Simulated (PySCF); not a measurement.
# C₃H₈BOP: core binding energies at several levels of theory

How much do the core binding energies of C₃H₈BOP (`OB(P)C1CC1`) depend on the level of theory, and what does each level cost?

Computed with PySCF 2.14.0, with density-fitted response routines of our own, on a single molecule in the gas phase. Atoms are numbered from 0 throughout.

**1. The molecule as given**

14 atoms, charge 0, multiplicity 1; geometry from: GFN2-xTB. The atoms were then displaced at random by about 0.01 Å, so the start is not that level's minimum.

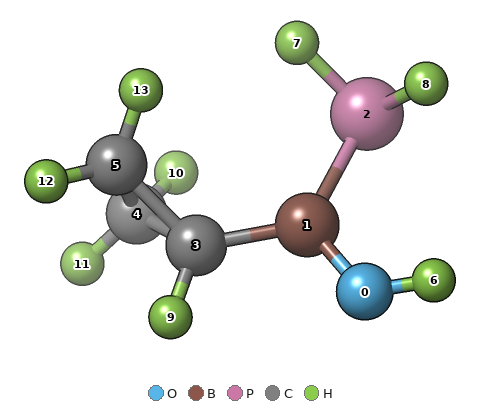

The starting geometry (oxygen blue, boron brown, phosphorus pink, carbon grey, hydrogen green), atoms numbered.

**2. Optimising the geometry at PBE0-D3(BJ)/def2-SVP**

What the job is given:

```
{"job": {"xc": "PBE0", "basis": "def2-SVP", "d3": "d3bj", "grid": 1, "shake": 0.01, "kind": "geom"}, "charge": 0, "multiplicity": 1}
O      1.446990    -1.332600     1.434040
B      0.856830    -0.604720     0.444230
P      1.856320    -0.104390    -1.136350
C     -0.633730    -0.305860     0.561180
C     -1.523000    -0.203950    -0.691470
C     -1.275270     1.017890     0.138900
H      2.364000    -1.539900     1.361950
H      1.341990     1.152290    -1.329850
H      2.966650     0.409360    -0.422160
H     -1.157470    -0.770610     1.427670
H     -1.024250    -0.280960    -1.625400
H     -2.494890    -0.646580    -0.658750
H     -2.105220     1.419600     0.730980
H     -0.626110     1.775340    -0.242720
```

Launch:

```console
> OMP_NUM_THREADS=1 python probes_run.py task.json out
```

One launch serves the whole session: the jobs run in the order shown.

Log:

```text
step   0  E = -559.94091412  max force = 0.036886
step   1  E = -559.94595077  max force = 0.007846
step   2  E = -559.94640251  max force = 0.001782
step   3  E = -559.94649328  max force = 0.001533
step   4  E = -559.94651547  max force = 0.000723
step   5  E = -559.94653383  max force = 0.000626
step   6  E = -559.94655553  max force = 0.000990
step   7  E = -559.94656665  max force = 0.000983
step   8  E = -559.94656616  max force = 0.000928
step   9  E = -559.94656452  max force = 0.000527
step  10  E = -559.94656387  max force = 0.000288
step  11  E = -559.94656221  max force = 0.000235
optimisation converged
```

Run time: 81 s. Hardware: 1 thread of Arm Neoverse V1, shared host; peak memory 0.51 GiB.

Along the way:

```csv
step,energy from step 0 (eV),largest force component (eV/Å)
0,0.0000,1.8968
1,-0.1371,0.4035
2,-0.1493,0.0916
3,-0.1518,0.0788
4,-0.1524,0.0372
5,-0.1529,0.0322
6,-0.1535,0.0509
7,-0.1538,0.0505
8,-0.1538,0.0477
9,-0.1538,0.0271
10,-0.1537,0.0148
11,-0.1537,0.0121
```

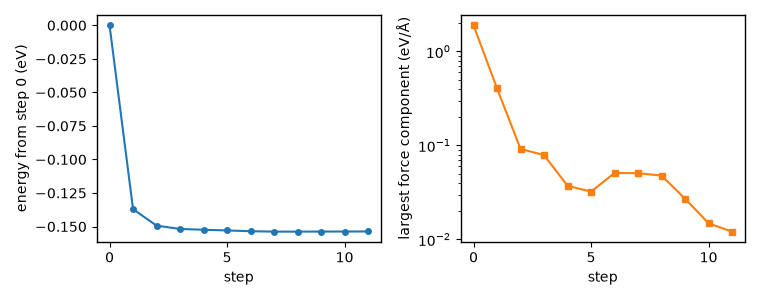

Energy and force, step by step.

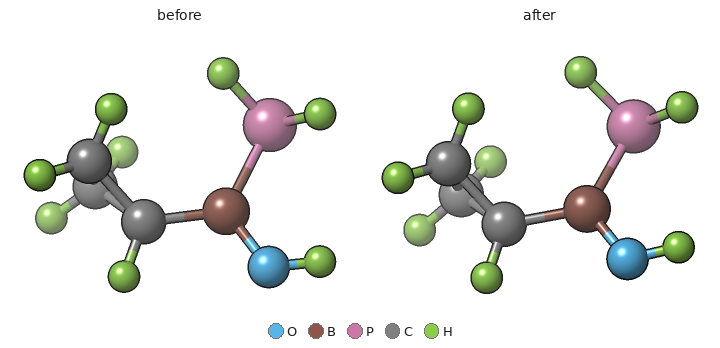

Before and after, at one scale.

Distances of close pairs at the start and the end, largest changes first:

```csv
bond,before (Å),after (Å),change (Å)
P2–H7,1.372,1.424,+0.053
C4–H10,1.062,1.095,+0.033
B1–C3,1.525,1.553,+0.028
C5–H13,1.068,1.094,+0.026
C4–H11,1.068,1.093,+0.025
C3–C4,1.540,1.517,-0.022
O0–H6,0.943,0.962,+0.019
C3–H9,1.114,1.096,-0.018
```

The final coordinates are the input of the step that follows.

```csv
at the end point,value
point group (found at 0.08 Å tolerance),C1
"rotational constants (GHz, main isotopes)","3.780, 2.083, 1.512"
dipole moment (D),0.87
```

**3. X-ray photoelectron lines: SCAN, X2C**

What the job is given:

```
{"job": {"kind": "xps"}, "charge": 0, "multiplicity": 1}
O      1.497599    -0.977769     1.630991
B      0.882334    -0.470909     0.531170
P      1.898543    -0.100933    -1.091387
C     -0.663036    -0.330808     0.581108
C     -1.494090    -0.393232    -0.686675
C     -1.356256     0.900973     0.023176
H      2.454200    -1.045279     1.558111
H      1.252399     1.113778    -1.460317
H      3.011125     0.537146    -0.463374
H     -1.132849    -0.757582     1.474460
H     -0.967899    -0.530733    -1.636626
H     -2.450579    -0.919529    -0.632574
H     -2.214140     1.280198     0.584550
H     -0.736400     1.682913    -0.424591
```

With the program's defaults for keys left out, this is: delta-SCF UKS SCAN, pcX-2 on the ionised atom, pcseg-1 elsewhere, spin-free X2C.

Log:

```text
ground state, core basis on atom 0 (O), 159 functions
  cycle   1  E = -561.19220989  |g| = 8.08e-01
  cycle   2  E = -560.88046775  |g| = 1.50e+00
  cycle   3  E = -561.31163847  |g| = 2.13e-01
  cycle   4  E = -561.32161182  |g| = 6.60e-02
  cycle   5  E = -561.32267146  |g| = 1.71e-02
  cycle   6  E = -561.32273805  |g| = 5.42e-03
  cycle   7  E = -561.32274795  |g| = 2.14e-03
  cycle   8  E = -561.32274737  |g| = 4.92e-04
  E(ground) = -561.35340507 Eh
hole in O 1s of atom 0
  cycle   1  E = -540.69632456  |g| = 2.22e+00
  cycle   2  E = -538.44437667  |g| = 2.61e+00
  cycle   3  E = -541.15132987  |g| = 7.75e-01
  cycle   4  E = -541.41396238  |g| = 3.99e-01
  cycle   5  E = -541.50023397  |g| = 1.53e-01
  cycle   6  E = -541.51226164  |g| = 4.45e-02
  cycle   7  E = -541.51350705  |g| = 1.22e-02
  cycle   8  E = -541.51358466  |g| = 3.92e-03
  cycle   9  E = -541.51359289  |g| = 1.70e-03
  cycle  10  E = -541.51359383  |g| = 5.47e-04
  cycle  11  E = -541.51359474  |g| = 2.52e-04
  E(ion) = -541.54557546 Eh   <S^2> = 0.7615   hole on atom = 1.000   binding energy = 538.998 eV
ground state, core basis on atom 1 (B), 159 functions
  cycle   1  E = -561.28736405  |g| = 9.28e-02
  cycle   2  E = -561.28412250  |g| = 1.54e-01
  cycle   3  E = -561.28861976  |g| = 1.42e-02
  cycle   4  E = -561.28864238  |g| = 8.33e-03
  cycle   5  E = -561.28866218  |g| = 1.07e-03
  cycle   6  E = -561.28866351  |g| = 3.75e-04
  E(ground) = -561.32337676 Eh
hole in B 1s of atom 1
  cycle   1  E = -553.65671508  |g| = 1.18e+00
  cycle   2  E = -552.04787933  |g| = 1.95e+00
  cycle   3  E = -553.93022305  |g| = 4.61e-01
  cycle   4  E = -554.00181432  |g| = 3.71e-01
  cycle   5  E = -554.07145414  |g| = 1.30e-01
  cycle   6  E = -554.07768878  |g| = 3.40e-02
  cycle   7  E = -554.07814331  |g| = 1.69e-02
  cycle   8  E = -554.07830521  |g| = 7.41e-03
  cycle   9  E = -554.07833787  |g| = 2.60e-03
  cycle  10  E = -554.07834581  |g| = 1.25e-03
  cycle  11  E = -554.07834730  |g| = 7.23e-04
  cycle  12  E = -554.07834860  |g| = 2.33e-04
  E(ion) = -554.11323274 Eh   <S^2> = 0.7883   hole on atom = 1.000   binding energy = 196.198 eV
ground state, core basis on atom 2 (P), 170 functions
  cycle   1  E = -561.40601642  |g| = 3.39e-01
  cycle   2  E = -561.40596659  |g| = 3.15e-02
  cycle   3  E = -561.40567855  |g| = 4.69e-02
  cycle   4  E = -561.40627473  |g| = 7.38e-03
  cycle   5  E = -561.40628381  |g| = 3.68e-03
  cycle   6  E = -561.40628862  |g| = 4.49e-04
  E(ground) = -561.40992836 Eh
hole in P 1s of atom 2
  cycle   1  E = -481.26040494  |g| = 4.72e+00
  cycle   2  E = -479.57761170  |g| = 2.57e+00
  cycle   3  E = -473.58405096  |g| = 3.01e+00
  cycle   4  E = -482.33205289  |g| = 3.77e-01
  cycle   5  E = -482.36213225  |g| = 2.92e-01
  cycle   6  E = -482.40105876  |g| = 1.14e-01
  cycle   7  E = -482.40542339  |g| = 4.77e-02
  cycle   8  E = -482.40642701  |g| = 7.42e-03
  cycle   9  E = -482.40645637  |g| = 2.06e-03
  cycle  10  E = -482.40645885  |g| = 8.34e-04
  cycle  11  E = -482.40645908  |g| = 3.52e-04
  E(ion) = -482.41073206 Eh   <S^2> = 0.7519   hole on atom = 1.000   binding energy = 2149.678 eV
hole in P 2p of atom 2
  cycle   1  E = -555.99687147  |g| = 1.38e+00
  cycle   2  E = -554.38090808  |g| = 1.76e+00
  cycle   3  E = -556.04081024  |g| = 7.41e-01
  cycle   4  E = -556.37207378  |g| = 1.40e-01
  cycle   5  E = -556.38035965  |g| = 9.10e-02
  cycle   6  E = -556.38313577  |g| = 4.81e-02
  cycle   7  E = -556.38399986  |g| = 1.60e-02
  cycle   8  E = -556.38411934  |g| = 3.77e-03
  cycle   9  E = -556.38412580  |g| = 1.76e-03
  cycle  10  E = -556.38412964  |g| = 6.42e-04
  cycle  11  E = -556.38412867  |g| = 3.82e-04
  E(ion) = -556.39843122 Eh   <S^2> = 0.7536   hole on atom = 1.002   binding energy = 136.370 eV
  2p3/2 = 136.144 eV   2p1/2 = 137.036 eV
ground state, core basis on atom 3 (C), 159 functions
  cycle   1  E = -561.29377982  |g| = 6.81e-02
  cycle   2  E = -561.29340607  |g| = 5.08e-02
  cycle   3  E = -561.29408090  |g| = 2.61e-02
  cycle   4  E = -561.29426596  |g| = 9.50e-03
  cycle   5  E = -561.29428947  |g| = 1.25e-03
  cycle   6  E = -561.29428724  |g| = 3.79e-04
  E(ground) = -561.32811205 Eh
hole in C 1s of atom 3
  cycle   1  E = -550.05841187  |g| = 1.52e+00
  cycle   2  E = -549.12973451  |g| = 1.98e+00
  cycle   3  E = -550.55981746  |g| = 4.02e-01
  cycle   4  E = -550.61304566  |g| = 2.07e-01
  cycle   5  E = -550.63405844  |g| = 6.88e-02
  cycle   6  E = -550.63574148  |g| = 2.59e-02
  cycle   7  E = -550.63601171  |g| = 9.31e-03
  cycle   8  E = -550.63606270  |g| = 2.51e-03
  cycle   9  E = -550.63606774  |g| = 1.53e-03
  cycle  10  E = -550.63607012  |g| = 5.77e-04
  cycle  11  E = -550.63607015  |g| = 1.77e-04
  E(ion) = -550.66823398 Eh   <S^2> = 0.7702   hole on atom = 1.000   binding energy = 290.070 eV
ground state, core basis on atom 4 (C), 159 functions
  cycle   1  E = -561.29484516  |g| = 5.79e-02
  cycle   2  E = -561.29476150  |g| = 2.57e-02
  cycle   3  E = -561.29475007  |g| = 2.62e-02
  cycle   4  E = -561.29492518  |g| = 1.99e-03
  cycle   5  E = -561.29492529  |g| = 3.79e-04
  E(ground) = -561.32814230 Eh
hole in C 1s of atom 4
  cycle   1  E = -550.04176072  |g| = 1.51e+00
  cycle   2  E = -549.26740031  |g| = 1.90e+00
  cycle   3  E = -550.56159301  |g| = 3.54e-01
  cycle   4  E = -550.60234225  |g| = 1.70e-01
  cycle   5  E = -550.61149223  |g| = 8.28e-02
  cycle   6  E = -550.61413287  |g| = 1.58e-02
  cycle   7  E = -550.61423619  |g| = 8.60e-03
  cycle   8  E = -550.61428028  |g| = 2.85e-03
  cycle   9  E = -550.61428604  |g| = 1.59e-03
  cycle  10  E = -550.61428780  |g| = 8.36e-04
  cycle  11  E = -550.61428721  |g| = 2.16e-04
  E(ion) = -550.64624506 Eh   <S^2> = 0.7709   hole on atom = 1.000   binding energy = 290.669 eV
```

It took 54 s on 1 thread of Arm Neoverse V1, shared host; peak memory 0.69 GiB.

Binding energies by hole, beside the orbital energy of the ground state; the difference holds orbital relaxation and, for a density functional, its self-interaction error:

```csv
hole,stands for,environment,ΔSCF (eV; 2p as the shell's mean),−ε (eV),⟨S²⟩
O1s on O0,O0,"oxygen bonded to B, H",539.00,517.3,0.762
B1s on B1,B1,"boron bonded to C, O, P",196.20,180.7,0.788
P1s on P2,P2,"phosphorus bonded to B, 2 H",2149.68,2092.4,0.752
P2p on P2,P2,"phosphorus bonded to B, 2 H",136.44,125.4,0.754
C1s on C3,C3,three-membered-ring carbon,290.07,273.4,0.770
C1s on C4,"C4, C5",three-membered-ring carbon,290.67,273.9,0.771
```

Each hole run stands for the others of its class of like atoms.

With the spin-orbit splitting: P2 2p3/2 136.14, 2p1/2 137.04 eV. The table gives each 2p level as the mean over the whole 2p shell (two parts 2p3/2, one part 2p1/2), which differs a little from the single hole in the log.

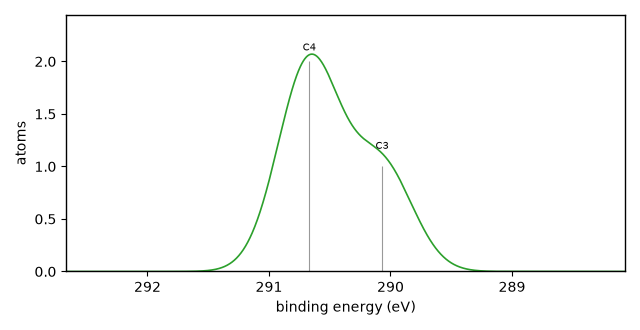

The C1s photoelectron lines, weighted by the number of atoms. Lines are broadened to a width of 0.60 eV (Gaussian).

**4. X-ray photoelectron lines: B3LYP, X2C**

Same as in step 3 but for these lines:

```diff
@@ -1,2 +1,2 @@
-{"job": {"kind": "xps"}, "charge": 0, "multiplicity": 1}
+{"job": {"kind": "xps", "xc": "B3LYP"}, "charge": 0, "multiplicity": 1}
 O      1.497599    -0.977769     1.630991
```

Level: delta-SCF UKS B3LYP, pcX-2 on the ionised atom, pcseg-1 elsewhere, spin-free X2C.

Log:

```text
ground state, core basis on atom 0 (O), 159 functions
  cycle   1  E = -561.33656364  |g| = 7.49e-01
  cycle   2  E = -561.13664897  |g| = 1.28e+00
  cycle   3  E = -561.44042188  |g| = 1.28e-01
  cycle   4  E = -561.44372017  |g| = 5.20e-02
  cycle   5  E = -561.44439701  |g| = 1.01e-02
  cycle   6  E = -561.44442320  |g| = 2.37e-03
  cycle   7  E = -561.44442507  |g| = 5.62e-04
  cycle   8  E = -561.44442431  |g| = 1.93e-04
  E(ground) = -561.44468156 Eh
hole in O 1s of atom 0
  cycle   1  E = -540.83060628  |g| = 2.23e+00
  cycle   2  E = -539.98173783  |g| = 2.31e+00
  cycle   3  E = -541.51585289  |g| = 4.87e-01
  cycle   4  E = -541.58976999  |g| = 2.93e-01
  cycle   5  E = -541.64099668  |g| = 6.86e-02
  cycle   6  E = -541.64321512  |g| = 1.78e-02
  cycle   7  E = -541.64341934  |g| = 4.54e-03
  cycle   8  E = -541.64343228  |g| = 1.86e-03
  cycle   9  E = -541.64343314  |g| = 7.70e-04
  cycle  10  E = -541.64343379  |g| = 2.00e-04
  E(ion) = -541.64374478 Eh   <S^2> = 0.7567   hole on atom = 1.000   binding energy = 538.811 eV
ground state, core basis on atom 1 (B), 159 functions
  cycle   1  E = -561.41298078  |g| = 4.88e-02
  cycle   2  E = -561.41251686  |g| = 6.29e-02
  cycle   3  E = -561.41323411  |g| = 1.10e-02
  cycle   4  E = -561.41325427  |g| = 3.28e-03
  cycle   5  E = -561.41325555  |g| = 3.33e-04
  E(ground) = -561.41356856 Eh
hole in B 1s of atom 1
  cycle   1  E = -553.76515397  |g| = 1.18e+00
  cycle   2  E = -552.47570974  |g| = 1.83e+00
  cycle   3  E = -554.08524885  |g| = 3.99e-01
  cycle   4  E = -554.16175978  |g| = 2.41e-01
  cycle   5  E = -554.18743554  |g| = 1.07e-01
  cycle   6  E = -554.19170281  |g| = 1.86e-02
  cycle   7  E = -554.19188066  |g| = 6.48e-03
  cycle   8  E = -554.19190442  |g| = 2.40e-03
  cycle   9  E = -554.19190927  |g| = 8.68e-04
  cycle  10  E = -554.19191016  |g| = 4.36e-04
  E(ion) = -554.19215751 Eh   <S^2> = 0.7645   hole on atom = 1.000   binding energy = 196.505 eV
ground state, core basis on atom 2 (P), 170 functions
  cycle   1  E = -561.51027293  |g| = 1.92e-01
  cycle   2  E = -561.51038048  |g| = 3.40e-02
  cycle   3  E = -561.51039836  |g| = 2.14e-02
  cycle   4  E = -561.51046393  |g| = 9.02e-03
  cycle   5  E = -561.51047981  |g| = 1.15e-03
  cycle   6  E = -561.51047875  |g| = 2.21e-04
  E(ground) = -561.51114439 Eh
hole in P 1s of atom 2
  cycle   1  E = -481.43535576  |g| = 4.76e+00
  cycle   2  E = -481.77212489  |g| = 2.08e+00
  cycle   3  E = -482.31333868  |g| = 7.23e-01
  cycle   4  E = -482.52358647  |g| = 3.37e-01
  cycle   5  E = -482.56700343  |g| = 1.33e-01
  cycle   6  E = -482.57396292  |g| = 2.15e-02
  cycle   7  E = -482.57414617  |g| = 9.95e-03
  cycle   8  E = -482.57419548  |g| = 1.73e-03
  cycle   9  E = -482.57419676  |g| = 2.26e-04
  E(ion) = -482.57483959 Eh   <S^2> = 0.7517   hole on atom = 1.000   binding energy = 2147.966 eV
hole in P 2p of atom 2
  cycle   1  E = -556.12624650  |g| = 1.37e+00
  cycle   2  E = -556.12644149  |g| = 1.09e+00
  cycle   3  E = -556.47638597  |g| = 2.39e-01
  cycle   4  E = -556.49733001  |g| = 1.35e-01
  cycle   5  E = -556.50363251  |g| = 3.72e-02
  cycle   6  E = -556.50427187  |g| = 9.76e-03
  cycle   7  E = -556.50431852  |g| = 1.59e-03
  cycle   8  E = -556.50431884  |g| = 4.77e-04
  E(ion) = -556.50496006 Eh   <S^2> = 0.7522   hole on atom = 1.002   binding energy = 136.225 eV
  2p3/2 = 135.998 eV   2p1/2 = 136.884 eV
ground state, core basis on atom 3 (C), 159 functions
  cycle   1  E = -561.41674454  |g| = 4.39e-02
  cycle   2  E = -561.41671501  |g| = 2.15e-02
  cycle   3  E = -561.41677370  |g| = 1.60e-02
  cycle   4  E = -561.41683374  |g| = 3.34e-03
  cycle   5  E = -561.41683642  |g| = 4.23e-04
  E(ground) = -561.41719900 Eh
hole in C 1s of atom 3
  cycle   1  E = -550.18533315  |g| = 1.53e+00
  cycle   2  E = -549.46038663  |g| = 1.89e+00
  cycle   3  E = -550.71072840  |g| = 3.15e-01
  cycle   4  E = -550.74573982  |g| = 1.41e-01
  cycle   5  E = -550.75414494  |g| = 4.57e-02
  cycle   6  E = -550.75486992  |g| = 1.41e-02
  cycle   7  E = -550.75496656  |g| = 2.19e-03
  cycle   8  E = -550.75496931  |g| = 7.47e-04
  cycle   9  E = -550.75497067  |g| = 3.62e-04
  E(ion) = -550.75529202 Eh   <S^2> = 0.7603   hole on atom = 1.000   binding energy = 290.125 eV
ground state, core basis on atom 4 (C), 159 functions
  cycle   1  E = -561.41749017  |g| = 4.28e-02
  cycle   2  E = -561.41746519  |g| = 1.76e-02
  cycle   3  E = -561.41748302  |g| = 1.53e-02
  cycle   4  E = -561.41753772  |g| = 9.18e-04
  cycle   5  E = -561.41753699  |g| = 2.49e-04
  E(ground) = -561.41761268 Eh
hole in C 1s of atom 4
  cycle   1  E = -550.16780548  |g| = 1.52e+00
  cycle   2  E = -549.57034181  |g| = 1.81e+00
  cycle   3  E = -550.69946441  |g| = 2.82e-01
  cycle   4  E = -550.72741803  |g| = 1.08e-01
  cycle   5  E = -550.73169127  |g| = 4.32e-02
  cycle   6  E = -550.73239625  |g| = 9.98e-03
  cycle   7  E = -550.73244391  |g| = 2.84e-03
  cycle   8  E = -550.73245005  |g| = 9.91e-04
  cycle   9  E = -550.73245046  |g| = 5.84e-04
  cycle  10  E = -550.73245078  |g| = 1.79e-04
  E(ion) = -550.73253962 Eh   <S^2> = 0.7606   hole on atom = 1.000   binding energy = 290.756 eV
```

Run time: 60 s. Hardware: 1 thread of Arm Neoverse V1, shared host; peak memory 0.73 GiB.

Binding energies by hole, beside the orbital energy of the ground state; the difference holds orbital relaxation and, for a density functional, its self-interaction error:

```csv
hole,stands for,environment,ΔSCF (eV; 2p as the shell's mean),−ε (eV),⟨S²⟩
O1s on O0,O0,"oxygen bonded to B, H",538.81,521.5,0.757
B1s on B1,B1,"boron bonded to C, O, P",196.50,184.4,0.764
P1s on P2,P2,"phosphorus bonded to B, 2 H",2147.97,2101.8,0.752
P2p on P2,P2,"phosphorus bonded to B, 2 H",136.29,127.6,0.752
C1s on C3,C3,three-membered-ring carbon,290.13,276.7,0.760
C1s on C4,"C4, C5",three-membered-ring carbon,290.76,277.2,0.761
```

Each hole run stands for the others of its class of like atoms.

With the spin-orbit splitting: P2 2p3/2 136.00, 2p1/2 136.88 eV. The table gives each 2p level as the mean over the whole 2p shell (two parts 2p3/2, one part 2p1/2), which differs a little from the single hole in the log.

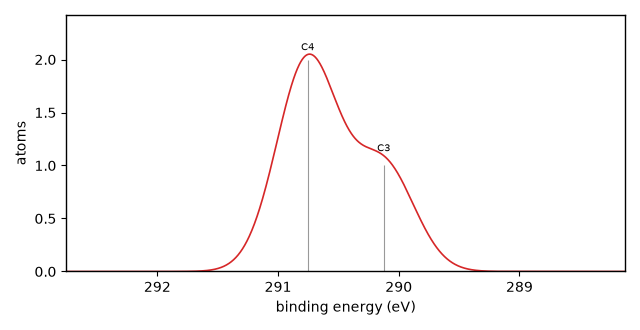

The C1s photoelectron lines, weighted by the number of atoms. Lines are broadened to a width of 0.60 eV (Gaussian).

(Continued in part 2 of 4.)
